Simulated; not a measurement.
## Nudged elastic band, with input and output: Si$_{47}$C$_{48}$ (charge +2) (part 2 of 3)

Si$_{47}$C$_{48}$ (defect cell, 95 atoms in the cell, total charge +2); DFT, PBEsol, PAW, plane waves; cutoff 420 eV, 1×1×1 k-mesh, Fermi–Dirac smearing of 0.01 eV.

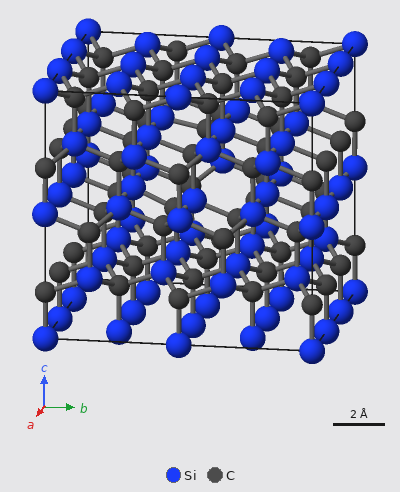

**Figure 1.** The input geometry (ball-and-stick view of the cell of the calculation, seen slightly off an axis). An atom can appear more than once, as a periodic image.

## Output, continued
```
NEB image 6
NSCF: frozen V_eff on 1 k-points
NEB end point (image 6): relaxed in 40 SCF iterations, 2.561177 eV lower, largest move of an atom 0.376 Å; not tested for a saddle point
NEB image 1
preconditioner: auto → Resta (q_TF=auto, 2.323 Å⁻¹)  ε∞=4.8  [insulator: Δε(μ)=0.874 eV  Ē_g=11.687 eV  σ=0.010 eV  W_gap=1.00  n_scr=218 (ndim 8)  ℏωp=22.9 eV  f_vac=0.000  D(μ)=0.00/eV (n_scr^D=0)  ε∞_Penn≈4.8]
NEB image 2
preconditioner: auto → Resta (q_TF=auto, 2.323 Å⁻¹)  ε∞=4.9  [insulator: Δε(μ)=0.694 eV  Ē_g=11.665 eV  σ=0.010 eV  W_gap=1.00  n_scr=218 (ndim 8)  ℏωp=22.9 eV  f_vac=0.000  D(μ)=0.00/eV (n_scr^D=0)  ε∞_Penn≈4.9]
NEB image 3
preconditioner: auto → Resta (q_TF=auto, 2.323 Å⁻¹)  ε∞=4.9  [insulator: Δε(μ)=0.253 eV  Ē_g=11.656 eV  σ=0.010 eV  W_gap=1.00  n_scr=218 (ndim 8)  ℏωp=22.9 eV  f_vac=0.000  D(μ)=0.00/eV (n_scr^D=0)  ε∞_Penn≈4.9]
NEB image 4
preconditioner: auto → Resta (q_TF=auto, 2.323 Å⁻¹)  ε∞=4.9  [insulator: Δε(μ)=0.648 eV  Ē_g=11.667 eV  σ=0.010 eV  W_gap=1.00  n_scr=218 (ndim 8)  ℏωp=22.9 eV  f_vac=0.000  D(μ)=0.00/eV (n_scr^D=0)  ε∞_Penn≈4.9]
NEB image 5
preconditioner: auto → Resta (q_TF=auto, 2.323 Å⁻¹)  ε∞=4.8  [insulator: Δε(μ)=0.928 eV  Ē_g=11.691 eV  σ=0.010 eV  W_gap=1.00  n_scr=218 (ndim 8)  ℏωp=22.9 eV  f_vac=0.000  D(μ)=0.00/eV (n_scr^D=0)  ε∞_Penn≈4.8]
NEB iter   1: max|band force component| = 3.690e1 eV/Å  barrier→ = 12.5861 eV  barrier← = 12.7582 eV  Δτ_max = 0.1423 Å  (81 SCF iters)
NEB image 1
preconditioner: auto → Resta (q_TF=auto, 2.323 Å⁻¹)  ε∞=4.8  [insulator: Δε(μ)=0.354 eV  Ē_g=11.714 eV  σ=0.010 eV  W_gap=1.00  n_scr=218 (ndim 8)  ℏωp=22.9 eV  f_vac=0.000  D(μ)=0.00/eV (n_scr^D=0)  ε∞_Penn≈4.8]
NEB image 2
preconditioner: auto → Resta (q_TF=auto, 2.323 Å⁻¹)  ε∞=4.8  [insulator: Δε(μ)=0.308 eV  Ē_g=11.694 eV  σ=0.010 eV  W_gap=1.00  n_scr=218 (ndim 8)  ℏωp=22.9 eV  f_vac=0.000  D(μ)=0.00/eV (n_scr^D=0)  ε∞_Penn≈4.8]
NEB image 3
preconditioner: auto → Resta (q_TF=auto, 2.323 Å⁻¹)  ε∞=4.9  [insulator: Δε(μ)=0.111 eV  Ē_g=11.681 eV  σ=0.010 eV  W_gap=0.99  n_scr=218 (ndim 8)  ℏωp=22.9 eV  f_vac=0.000  D(μ)=1.56/eV (n_scr^D=0)  ε∞_Penn≈4.9]
NEB image 4
preconditioner: auto → Resta (q_TF=auto, 2.323 Å⁻¹)  ε∞=4.8  [insulator: Δε(μ)=0.283 eV  Ē_g=11.693 eV  σ=0.010 eV  W_gap=1.00  n_scr=218 (ndim 8)  ℏωp=22.9 eV  f_vac=0.000  D(μ)=0.00/eV (n_scr^D=0)  ε∞_Penn≈4.8]
NEB image 5
preconditioner: auto → Resta (q_TF=auto, 2.323 Å⁻¹)  ε∞=4.8  [insulator: Δε(μ)=0.368 eV  Ē_g=11.714 eV  σ=0.010 eV  W_gap=1.00  n_scr=218 (ndim 8)  ℏωp=22.9 eV  f_vac=0.000  D(μ)=0.00/eV (n_scr^D=0)  ε∞_Penn≈4.8]
NEB iter   2: max|band force component| = 1.408e1 eV/Å  barrier→ = 6.3549 eV  barrier← = 6.5271 eV  Δτ_max = 0.1459 Å  (38 SCF iters)
[... from here on the SCF iterations and repeated set-up lines of each step are left out, up to the last step ...]
NEB image 1
NEB image 2
NEB image 3
NEB image 4
NEB image 5
NEB iter   3: max|band force component| = 6.603e0 eV/Å  barrier→ = 4.5765 eV  barrier← = 4.7487 eV  Δτ_max = 0.1093 Å  (37 SCF iters)
NEB image 1
NEB image 2
NEB image 3
NEB image 4
NEB image 5
NEB iter   4: max|band force component| = 2.814e0 eV/Å  barrier→ = 3.9547 eV  barrier← = 4.1268 eV  Δτ_max = 0.0349 Å  (34 SCF iters)
NEB image 1
NEB image 2
NEB image 3
NEB image 4
NEB image 5
NEB iter   5: max|band force component| = 1.324e0 eV/Å  barrier→ = 3.8173 eV  barrier← = 3.9894 eV  Δτ_max = 0.0325 Å  (32 SCF iters)
NEB image 1
NEB image 2
NEB image 3
NEB image 4
NEB image 5
NEB iter   6: max|band force component| = 3.689e-1 eV/Å  barrier→ = 3.7673 eV  barrier← = 3.9394 eV  CI = image 3  Δτ_max = 0.0355 Å  (31 SCF iters)
NEB image 1
NEB image 2
NEB image 3
NEB image 4
NEB image 5
NEB iter   7: max|band force component| = 9.378e-2 eV/Å  barrier→ = 3.7622 eV  barrier← = 3.9344 eV  CI = image 3  Δτ_max = 0.0122 Å  (31 SCF iters)
NEB image 1
NEB image 2
NEB image 3
NEB image 4
NEB image 5
NEB iter   8: max|band force component| = 7.564e-2 eV/Å  barrier→ = 3.7604 eV  barrier← = 3.9326 eV  CI = image 3  Δτ_max = 0.0061 Å  (30 SCF iters)
NEB image 1
NEB image 2
NEB image 3
NEB image 4
NEB image 5
NEB iter   9: max|band force component| = 6.979e-2 eV/Å  barrier→ = 3.7600 eV  barrier← = 3.9321 eV  CI = image 3  Δτ_max = 0.0122 Å  (30 SCF iters)
NEB image 1
NEB image 2
NEB image 3
NEB image 4
NEB image 5
NEB iter  10: max|band force component| = 4.734e-2 eV/Å  barrier→ = 3.7587 eV  barrier← = 3.9308 eV  CI = image 3  Δτ_max = 0.0122 Å  (30 SCF iters)
NEB image 3
NEB iter  11: max|band force component| = 6.822e-2 eV/Å  barrier→ = 3.7578 eV  barrier← = 3.9300 eV  CI = image 3  Δτ_max = 0.0099 Å  (6 SCF iters)
NEB image 1
preconditioner: auto → Resta (q_TF=auto, 2.323 Å⁻¹)  ε∞=4.8  [insulator: Δε(μ)=0.352 eV  Ē_g=11.711 eV  σ=0.010 eV  W_gap=1.00  n_scr=218 (ndim 8)  ℏωp=22.9 eV  f_vac=0.000  D(μ)=0.00/eV (n_scr^D=0)  ε∞_Penn≈4.8]
NEB image 2
preconditioner: auto → Resta (q_TF=auto, 2.323 Å⁻¹)  ε∞=4.8  [insulator: Δε(μ)=0.305 eV  Ē_g=11.691 eV  σ=0.010 eV  W_gap=1.00  n_scr=218 (ndim 8)  ℏωp=22.9 eV  f_vac=0.000  D(μ)=0.00/eV (n_scr^D=0)  ε∞_Penn≈4.8]
NEB image 3
preconditioner: auto → Resta (q_TF=auto, 2.323 Å⁻¹)  ε∞=4.9  [insulator: Δε(μ)=0.115 eV  Ē_g=11.679 eV  σ=0.010 eV  W_gap=0.99  n_scr=218 (ndim 8)  ℏωp=22.9 eV  f_vac=0.000  D(μ)=1.25/eV (n_scr^D=0)  ε∞_Penn≈4.9]
NEB image 4
preconditioner: auto → Resta (q_TF=auto, 2.323 Å⁻¹)  ε∞=4.8  [insulator: Δε(μ)=0.266 eV  Ē_g=11.689 eV  σ=0.010 eV  W_gap=1.00  n_scr=218 (ndim 8)  ℏωp=22.9 eV  f_vac=0.000  D(μ)=0.00/eV (n_scr^D=0)  ε∞_Penn≈4.8]
NEB image 5
NEB image 1
NSCF: frozen V_eff on 1 k-points
NEB image 2
NSCF: frozen V_eff on 1 k-points
NEB image 4
NSCF: frozen V_eff on 1 k-points
NEB image 5
NSCF: frozen V_eff on 1 k-points
NEB image 3
NSCF: frozen V_eff on 1 k-points
the band table was solved once a step of the walk had ended and its energy, with any forces and stress, was formed, with the checks that follow a solve (1139 applications of the Hamiltonian). They found nothing against the state; the energy, forces and stress were not computed again (output.eigenvalues in the input reference)
NEB image 3, as the band closes
preconditioner: auto → Resta (q_TF=auto, 2.323 Å⁻¹)  ε∞=4.9  [insulator: Δε(μ)=0.113 eV  Ē_g=11.679 eV  σ=0.010 eV  W_gap=0.99  n_scr=218 (ndim 8)  ℏωp=22.9 eV  f_vac=0.000  D(μ)=1.42/eV (n_scr^D=0)  ε∞_Penn≈4.9]
NEB point 1 about image 3
preconditioner: auto → Resta (q_TF=auto, 2.323 Å⁻¹)  ε∞=4.9  [insulator: Δε(μ)=0.129 eV  Ē_g=11.679 eV  σ=0.010 eV  W_gap=1.00  n_scr=218 (ndim 8)  ℏωp=22.9 eV  f_vac=0.000  D(μ)=0.63/eV (n_scr^D=0)  ε∞_Penn≈4.9]
NEB point 2 about image 3
preconditioner: auto → Resta (q_TF=auto, 2.323 Å⁻¹)  ε∞=4.9  [insulator: Δε(μ)=0.116 eV  Ē_g=11.679 eV  σ=0.010 eV  W_gap=0.99  n_scr=218 (ndim 8)  ℏωp=22.9 eV  f_vac=0.000  D(μ)=1.21/eV (n_scr^D=0)  ε∞_Penn≈4.9]
NEB point 3 about image 3
preconditioner: auto → Resta (q_TF=auto, 2.323 Å⁻¹)  ε∞=4.9  [insulator: Δε(μ)=0.117 eV  Ē_g=11.678 eV  σ=0.010 eV  W_gap=0.99  n_scr=218 (ndim 8)  ℏωp=22.9 eV  f_vac=0.000  D(μ)=1.17/eV (n_scr^D=0)  ε∞_Penn≈4.9]
NEB point 4 about image 3
preconditioner: auto → Resta (q_TF=auto, 2.323 Å⁻¹)  ε∞=4.9  [insulator: Δε(μ)=0.114 eV  Ē_g=11.677 eV  σ=0.010 eV  W_gap=0.99  n_scr=218 (ndim 8)  ℏωp=22.9 eV  f_vac=0.000  D(μ)=1.34/eV (n_scr^D=0)  ε∞_Penn≈4.9]
NEB point 5 about image 3
preconditioner: auto → Resta (q_TF=auto, 2.323 Å⁻¹)  ε∞=4.9  [insulator: Δε(μ)=0.122 eV  Ē_g=11.674 eV  σ=0.010 eV  W_gap=1.00  n_scr=218 (ndim 8)  ℏωp=22.9 eV  f_vac=0.000  D(μ)=0.88/eV (n_scr^D=0)  ε∞_Penn≈4.9]
NEB point 6 about image 3
preconditioner: auto → Resta (q_TF=auto, 2.323 Å⁻¹)  ε∞=4.9  [insulator: Δε(μ)=0.121 eV  Ē_g=11.674 eV  σ=0.010 eV  W_gap=1.00  n_scr=218 (ndim 8)  ℏωp=22.9 eV  f_vac=0.000  D(μ)=0.95/eV (n_scr^D=0)  ε∞_Penn≈4.9]
NEB point 7 about image 3
preconditioner: auto → Resta (q_TF=auto, 2.323 Å⁻¹)  ε∞=4.9  [insulator: Δε(μ)=0.133 eV  Ē_g=11.677 eV  σ=0.010 eV  W_gap=1.00  n_scr=218 (ndim 8)  ℏωp=22.9 eV  f_vac=0.000  D(μ)=0.53/eV (n_scr^D=0)  ε∞_Penn≈4.9]
NEB point 8 about image 3
preconditioner: auto → Resta (q_TF=auto, 2.323 Å⁻¹)  ε∞=4.9  [insulator: Δε(μ)=0.105 eV  Ē_g=11.678 eV  σ=0.010 eV  W_gap=0.99  n_scr=218 (ndim 8)  ℏωp=22.9 eV  f_vac=0.000  D(μ)=2.10/eV (n_scr^D=2)  ε∞_Penn≈4.9]
NEB point 9 about image 3
preconditioner: auto → Resta (q_TF=auto, 2.323 Å⁻¹)  ε∞=4.9  [insulator: Δε(μ)=0.102 eV  Ē_g=11.677 eV  σ=0.010 eV  W_gap=0.99  n_scr=218 (ndim 8)  ℏωp=22.9 eV  f_vac=0.000  D(μ)=2.44/eV (n_scr^D=4)  ε∞_Penn≈4.9]
NEB point 10 about image 3
preconditioner: auto → Resta (q_TF=auto, 2.323 Å⁻¹)  ε∞=4.9  [insulator: Δε(μ)=0.095 eV  Ē_g=11.674 eV  σ=0.010 eV  W_gap=0.98  n_scr=218 (ndim 8)  ℏωp=22.9 eV  f_vac=0.000  D(μ)=3.48/eV (n_scr^D=6)  ε∞_Penn≈4.9]
NEB point 11 about image 3
preconditioner: auto → Resta (q_TF=auto, 2.323 Å⁻¹)  ε∞=4.9  [insulator: Δε(μ)=0.119 eV  Ē_g=11.675 eV  σ=0.010 eV  W_gap=0.99  n_scr=218 (ndim 8)  ℏωp=22.9 eV  f_vac=0.000  D(μ)=1.05/eV (n_scr^D=0)  ε∞_Penn≈4.9]
NEB point 12 about image 3
preconditioner: auto → Resta (q_TF=auto, 2.323 Å⁻¹)  ε∞=4.9  [insulator: Δε(μ)=0.133 eV  Ē_g=11.674 eV  σ=0.010 eV  W_gap=1.00  n_scr=218 (ndim 8)  ℏωp=22.9 eV  f_vac=0.000  D(μ)=0.52/eV (n_scr^D=0)  ε∞_Penn≈4.9]
NEB point 13 about image 3
preconditioner: auto → Resta (q_TF=auto, 2.323 Å⁻¹)  ε∞=4.9  [insulator: Δε(μ)=0.128 eV  Ē_g=11.676 eV  σ=0.010 eV  W_gap=1.00  n_scr=218 (ndim 8)  ℏωp=22.9 eV  f_vac=0.000  D(μ)=0.65/eV (n_scr^D=0)  ε∞_Penn≈4.9]
NEB point 14 about image 3
preconditioner: auto → Resta (q_TF=auto, 2.323 Å⁻¹)  ε∞=4.9  [insulator: Δε(μ)=0.107 eV  Ē_g=11.678 eV  σ=0.010 eV  W_gap=0.99  n_scr=218 (ndim 8)  ℏωp=22.9 eV  f_vac=0.000  D(μ)=1.90/eV (n_scr^D=0)  ε∞_Penn≈4.9]
NEB point 15 about image 3
preconditioner: auto → Resta (q_TF=auto, 2.323 Å⁻¹)  ε∞=4.9  [insulator: Δε(μ)=0.096 eV  Ē_g=11.677 eV  σ=0.010 eV  W_gap=0.98  n_scr=218 (ndim 8)  ℏωp=22.9 eV  f_vac=0.000  D(μ)=3.18/eV (n_scr^D=6)  ε∞_Penn≈4.9]
NEB point 16 about image 3
preconditioner: auto → Resta (q_TF=auto, 2.323 Å⁻¹)  ε∞=4.9  [insulator: Δε(μ)=0.100 eV  Ē_g=11.677 eV  σ=0.010 eV  W_gap=0.99  n_scr=218 (ndim 8)  ℏωp=22.9 eV  f_vac=0.000  D(μ)=2.72/eV (n_scr^D=6)  ε∞_Penn≈4.9]
NEB point 17 about image 3
preconditioner: auto → Resta (q_TF=auto, 2.323 Å⁻¹)  ε∞=4.9  [insulator: Δε(μ)=0.109 eV  Ē_g=11.678 eV  σ=0.010 eV  W_gap=0.99  n_scr=218 (ndim 8)  ℏωp=22.9 eV  f_vac=0.000  D(μ)=1.69/eV (n_scr^D=0)  ε∞_Penn≈4.9]
NEB point 18 about image 3
preconditioner: auto → Resta (q_TF=auto, 2.323 Å⁻¹)  ε∞=4.9  [insulator: Δε(μ)=0.114 eV  Ē_g=11.676 eV  σ=0.010 eV  W_gap=0.99  n_scr=218 (ndim 8)  ℏωp=22.9 eV  f_vac=0.000  D(μ)=1.34/eV (n_scr^D=0)  ε∞_Penn≈4.9]
NEB point 19 about image 3
preconditioner: auto → Resta (q_TF=auto, 2.323 Å⁻¹)  ε∞=4.9  [insulator: Δε(μ)=0.108 eV  Ē_g=11.675 eV  σ=0.010 eV  W_gap=0.99  n_scr=218 (ndim 8)  ℏωp=22.9 eV  f_vac=0.000  D(μ)=1.78/eV (n_scr^D=0)  ε∞_Penn≈4.9]
NEB point 20 about image 3
preconditioner: auto → Resta (q_TF=auto, 2.323 Å⁻¹)  ε∞=4.9  [insulator: Δε(μ)=0.102 eV  Ē_g=11.676 eV  σ=0.010 eV  W_gap=0.99  n_scr=218 (ndim 8)  ℏωp=22.9 eV  f_vac=0.000  D(μ)=2.39/eV (n_scr^D=4)  ε∞_Penn≈4.9]
NEB point between images 0 and 1
preconditioner: auto → Resta (q_TF=auto, 2.323 Å⁻¹)  ε∞=4.8  [insulator: Δε(μ)=0.392 eV  Ē_g=11.722 eV  σ=0.010 eV  W_gap=1.00  n_scr=218 (ndim 8)  ℏωp=22.9 eV  f_vac=0.000  D(μ)=0.00/eV (n_scr^D=0)  ε∞_Penn≈4.8]
NEB point between images 1 and 2
preconditioner: auto → Resta (q_TF=auto, 2.323 Å⁻¹)  ε∞=4.8  [insulator: Δε(μ)=0.311 eV  Ē_g=11.699 eV  σ=0.010 eV  W_gap=1.00  n_scr=218 (ndim 8)  ℏωp=22.9 eV  f_vac=0.000  D(μ)=0.00/eV (n_scr^D=0)  ε∞_Penn≈4.8]
NEB point between images 2 and 3
preconditioner: auto → Resta (q_TF=auto, 2.323 Å⁻¹)  ε∞=4.9  [insulator: Δε(μ)=0.115 eV  Ē_g=11.680 eV  σ=0.010 eV  W_gap=0.99  n_scr=218 (ndim 8)  ℏωp=22.9 eV  f_vac=0.000  D(μ)=1.25/eV (n_scr^D=0)  ε∞_Penn≈4.9]
NEB point between images 3 and 4
preconditioner: auto → Resta (q_TF=auto, 2.323 Å⁻¹)  ε∞=4.8  [insulator: Δε(μ)=0.299 eV  Ē_g=11.685 eV  σ=0.010 eV  W_gap=1.00  n_scr=218 (ndim 8)  ℏωp=22.9 eV  f_vac=0.000  D(μ)=0.00/eV (n_scr^D=0)  ε∞_Penn≈4.8]
NEB point between images 4 and 5
preconditioner: auto → Resta (q_TF=auto, 2.323 Å⁻¹)  ε∞=4.8  [insulator: Δε(μ)=0.364 eV  Ē_g=11.700 eV  σ=0.010 eV  W_gap=1.00  n_scr=218 (ndim 8)  ℏωp=22.9 eV  f_vac=0.000  D(μ)=0.00/eV (n_scr^D=0)  ε∞_Penn≈4.8]
NEB point between images 5 and 6
preconditioner: auto → Resta (q_TF=auto, 2.323 Å⁻¹)  ε∞=4.8  [insulator: Δε(μ)=0.402 eV  Ē_g=11.723 eV  σ=0.010 eV  W_gap=1.00  n_scr=218 (ndim 8)  ℏωp=22.9 eV  f_vac=0.000  D(μ)=0.00/eV (n_scr^D=0)  ε∞_Penn≈4.8]
NEB point between images 0 and 1
preconditioner: auto → Resta (q_TF=auto, 2.323 Å⁻¹)  ε∞=4.8  [insulator: Δε(μ)=0.416 eV  Ē_g=11.727 eV  σ=0.010 eV  W_gap=1.00  n_scr=218 (ndim 8)  ℏωp=22.9 eV  f_vac=0.000  D(μ)=0.00/eV (n_scr^D=0)  ε∞_Penn≈4.8]
NEB point between images 0 and 1
preconditioner: auto → Resta (q_TF=auto, 2.323 Å⁻¹)  ε∞=4.8  [insulator: Δε(μ)=0.371 eV  Ē_g=11.717 eV  σ=0.010 eV  W_gap=1.00  n_scr=218 (ndim 8)  ℏωp=22.9 eV  f_vac=0.000  D(μ)=0.00/eV (n_scr^D=0)  ε∞_Penn≈4.8]
NEB point between images 1 and 2
preconditioner: auto → Resta (q_TF=auto, 2.323 Å⁻¹)  ε∞=4.8  [insulator: Δε(μ)=0.335 eV  Ē_g=11.705 eV  σ=0.010 eV  W_gap=1.00  n_scr=218 (ndim 8)  ℏωp=22.9 eV  f_vac=0.000  D(μ)=0.00/eV (n_scr^D=0)  ε∞_Penn≈4.8]
NEB point between images 1 and 2
preconditioner: auto → Resta (q_TF=auto, 2.323 Å⁻¹)  ε∞=4.8  [insulator: Δε(μ)=0.275 eV  Ē_g=11.695 eV  σ=0.010 eV  W_gap=1.00  n_scr=218 (ndim 8)  ℏωp=22.9 eV  f_vac=0.000  D(μ)=0.00/eV (n_scr^D=0)  ε∞_Penn≈4.8]
NEB point between images 2 and 3
preconditioner: auto → Resta (q_TF=auto, 2.323 Å⁻¹)  ε∞=4.8  [insulator: Δε(μ)=0.189 eV  Ē_g=11.684 eV  σ=0.010 eV  W_gap=1.00  n_scr=218 (ndim 8)  ℏωp=22.9 eV  f_vac=0.000  D(μ)=0.03/eV (n_scr^D=0)  ε∞_Penn≈4.8]
NEB point between images 2 and 3
preconditioner: auto → Resta (q_TF=auto, 2.323 Å⁻¹)  ε∞=4.9  [insulator: Δε(μ)=0.193 eV  Ē_g=11.680 eV  σ=0.010 eV  W_gap=1.00  n_scr=218 (ndim 8)  ℏωp=22.9 eV  f_vac=0.000  D(μ)=0.03/eV (n_scr^D=0)  ε∞_Penn≈4.9]
NEB point between images 3 and 4
preconditioner: auto → Resta (q_TF=auto, 2.323 Å⁻¹)  ε∞=4.9  [insulator: Δε(μ)=0.214 eV  Ē_g=11.681 eV  σ=0.010 eV  W_gap=1.00  n_scr=218 (ndim 8)  ℏωp=22.9 eV  f_vac=0.000  D(μ)=0.01/eV (n_scr^D=0)  ε∞_Penn≈4.9]
NEB point between images 3 and 4
preconditioner: auto → Resta (q_TF=auto, 2.323 Å⁻¹)  ε∞=4.8  [insulator: Δε(μ)=0.346 eV  Ē_g=11.692 eV  σ=0.010 eV  W_gap=1.00  n_scr=218 (ndim 8)  ℏωp=22.9 eV  f_vac=0.000  D(μ)=0.00/eV (n_scr^D=0)  ε∞_Penn≈4.8]
NEB point between images 4 and 5
preconditioner: auto → Resta (q_TF=auto, 2.323 Å⁻¹)  ε∞=4.8  [insulator: Δε(μ)=0.307 eV  Ē_g=11.694 eV  σ=0.010 eV  W_gap=1.00  n_scr=218 (ndim 8)  ℏωp=22.9 eV  f_vac=0.000  D(μ)=0.00/eV (n_scr^D=0)  ε∞_Penn≈4.8]
NEB point between images 4 and 5
preconditioner: auto → Resta (q_TF=auto, 2.323 Å⁻¹)  ε∞=4.8  [insulator: Δε(μ)=0.420 eV  Ē_g=11.708 eV  σ=0.010 eV  W_gap=1.00  n_scr=218 (ndim 8)  ℏωp=22.9 eV  f_vac=0.000  D(μ)=0.00/eV (n_scr^D=0)  ε∞_Penn≈4.8]
  greatest PAW one-centre occupation: 0.672 electrons in one spin orbital (limit 2), on the C atom at site 86 (counted from 0), in its partial waves of l = 0
NEB point between images 5 and 6
iter 1 solved again at ethr=3.97e-5 eV; its pass at ethr=3.10e-3 eV (dr2=1.50e-1 eV) is discarded
SCF iter   1: F=—  HF=-41086.594740 eV  |F-HF|=—  |Δ(HF+E_count)|=         —  Δρ=3.32e-3  dr2=1.51e-1  ethr=3.97e-5  ⟨swp⟩=8.0  Hψ=1225  notcnv=0
preconditioner: auto → Resta (q_TF=auto, 2.323 Å⁻¹)  ε∞=4.8  [insulator: Δε(μ)=0.372 eV  Ē_g=11.717 eV  σ=0.010 eV  W_gap=1.00  n_scr=218 (ndim 8)  ℏωp=22.9 eV  f_vac=0.000  D(μ)=0.00/eV (n_scr^D=0)  ε∞_Penn≈4.8]
SCF iter   2: F=—  HF=-41086.572672 eV  |F-HF|=—  |Δ(HF+E_count)|=   2.21e-2  Δρ=1.40e-3  dr2=2.00e-2  ethr=3.97e-5  ⟨swp⟩=2.0  Hψ=375  notcnv=0
SCF iter   3: F=—  HF=-41086.568721 eV  |F-HF|=—  |Δ(HF+E_count)|=   3.95e-3  Δρ=2.85e-4  dr2=5.37e-4  ethr=5.29e-6  ⟨swp⟩=8.0  Hψ=563  notcnv=0
SCF iter   4: F=—  HF=-41086.570643 eV  |F-HF|=—  |Δ(HF+E_count)|=   1.92e-3  Δρ=3.85e-5  dr2=1.38e-5  ethr=1.42e-7  ⟨swp⟩=2.0  Hψ=368  notcnv=0
SCF iter   5: F=—  HF=-41086.571769 eV  |F-HF|=—  |Δ(HF+E_count)|=   1.13e-3  Δρ=8.46e-6  dr2=8.08e-7  ethr=3.65e-9  ⟨swp⟩=2.0  Hψ=463  notcnv=0
SCF iter   6: F=-41086.571769 eV  HF=-41086.571769 eV  |F-HF|=3.73e-9  |Δ(HF+E_count)|=   5.39e-8  Δρ=2.04e-6  dr2=4.56e-8  ethr=2.65e-11  ⟨swp⟩=4.0  Hψ=854  notcnv=0
SCF 105 converged in 6 iterations: F = -41086.571769 eV  dr2 = 4.56e-8
NEB point between images 5 and 6
iter 1 solved again at ethr=3.17e-4 eV; its pass at ethr=3.10e-3 eV (dr2=1.20e0 eV) is discarded
SCF iter   1: F=—  HF=-41087.436712 eV  |F-HF|=—  |Δ(HF+E_count)|=         —  Δρ=9.93e-3  dr2=1.13e0  ethr=3.17e-4  ⟨swp⟩=9.0  Hψ=1433  notcnv=0  defer=1
preconditioner: auto → Resta (q_TF=auto, 2.323 Å⁻¹)  ε∞=4.8  [insulator: Δε(μ)=0.434 eV  Ē_g=11.729 eV  σ=0.010 eV  W_gap=1.00  n_scr=218 (ndim 8)  ℏωp=22.9 eV  f_vac=0.000  D(μ)=0.00/eV (n_scr^D=0)  ε∞_Penn≈4.8]
SCF iter   2: F=—  HF=-41087.249620 eV  |F-HF|=—  |Δ(HF+E_count)|=   1.87e-1  Δρ=4.36e-3  dr2=1.74e-1  ethr=3.00e-4  ⟨swp⟩=2.0  Hψ=332  notcnv=0  defer=31
SCF iter   3: F=—  HF=-41087.216127 eV  |F-HF|=—  |Δ(HF+E_count)|=   3.35e-2  Δρ=7.81e-4  dr2=4.51e-3  ethr=4.62e-5  ⟨swp⟩=3.0  Hψ=336  notcnv=0  defer=86
SCF iter   4: F=—  HF=-41087.214845 eV  |F-HF|=—  |Δ(HF+E_count)|=   1.28e-3  Δρ=1.17e-4  dr2=1.47e-4  ethr=1.19e-6  ⟨swp⟩=2.0  Hψ=346  notcnv=0  defer=86
SCF iter   5: F=—  HF=-41087.217602 eV  |F-HF|=—  |Δ(HF+E_count)|=   2.76e-3  Δρ=2.67e-5  dr2=9.36e-6  ethr=3.90e-8  ⟨swp⟩=2.0  Hψ=376  notcnv=0  defer=86
SCF iter   6: F=—  HF=-41087.219097 eV  |F-HF|=—  |Δ(HF+E_count)|=   1.49e-3  Δρ=6.93e-6  dr2=5.47e-7  ethr=2.48e-9  ⟨swp⟩=2.0  Hψ=387  notcnv=0  defer=86
SCF iter   7: F=-41087.219097 eV  HF=-41087.219097 eV  |F-HF|=4.44e-10  |Δ(HF+E_count)|=   7.03e-8  Δρ=1.31e-6  dr2=2.09e-8  ethr=2.65e-11  ⟨swp⟩=4.0  Hψ=843  notcnv=0
SCF 106 converged in 7 iterations: F = -41087.219097 eV  dr2 = 2.09e-8
  greatest PAW one-centre occupation: 0.671 electrons in one spin orbital (limit 2), on the C atom at site 86 (counted from 0), in its partial waves of l = 0
NEB iter  12: max|band force component| = 2.480e-2 eV/Å  barrier→ = 3.7573 eV  barrier← = 3.9295 eV  CI = image 3  CI's point: of a kind that is not told: the force calls were inconclusive, a negative curvature could not be distinguished from the path's own, the only one lies far off the path, or fixed occupations may fill a level only in part  Δτ_max = 0.0000 Å  (340 SCF iters)
```

The PBEsol path search behind this (95 atoms in its input) took 2.6 min of wall time on one NVIDIA H100 GPU, with 4 threads of AMD EPYC 7R13. Command: `dft run in.yaml --threads 4 --pin off --max-ram 42750MiB --runs-dir r --events-out ev --progress --plain --backend cuda --devices 0, --max-vram 37GiB`. The host was shared, and the program was a development build.
